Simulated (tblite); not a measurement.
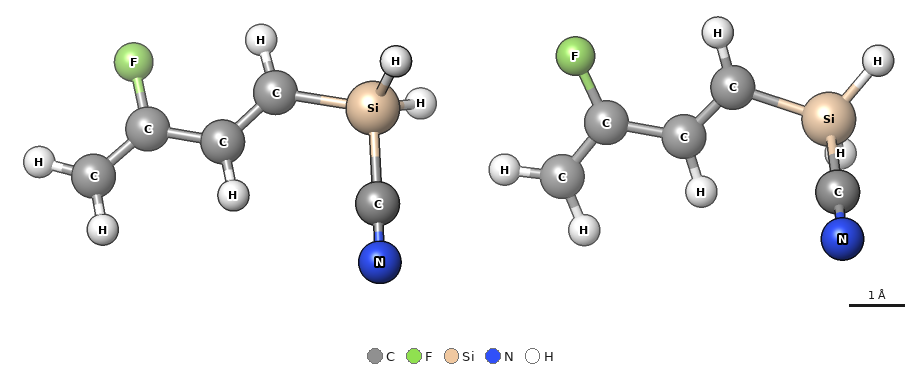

Two geometries of C$_{5}$H$_{6}$FNSi, drawn at one scale. One is the start of a relaxation, the other its converged end. The picture is a ball-and-stick view, seen at a tilt.

Level of theory: GFN2-xTB geometry optimisation, gas phase (tblite). 

### Which geometry has the lower energy?

The left one is the relaxed one. The energy falls by 31.9 kJ/mol in 151 geometry steps. The atom that moves furthest after the best rigid fit is an H atom (1.21 Å). Largest moves by element: H 1.21 Å, N 0.99 Å, F 0.92 Å, C 0.52 Å, Si 0.26 Å. Some distances before and after: C–Si 1.836 → 1.869 Å, C–N 1.176 → 1.145 Å, C–C 1.313 → 1.337 Å, H–Si 1.443 → 1.465 Å. Among the angles between lasting bonds that change: F–C–C 123.8° → 115.0°, C–C–Si 116.1° → 124.9°, C–C–C 119.1° → 126.3°. Groups turn about C–Si by about 65°.

The GFN2-xTB geometry optimisation behind this (14 atoms in its input) took 1.5 s of wall time on one thread of Arm Neoverse N1, with a peak memory of 0.18 GiB. The host was shared with other jobs.
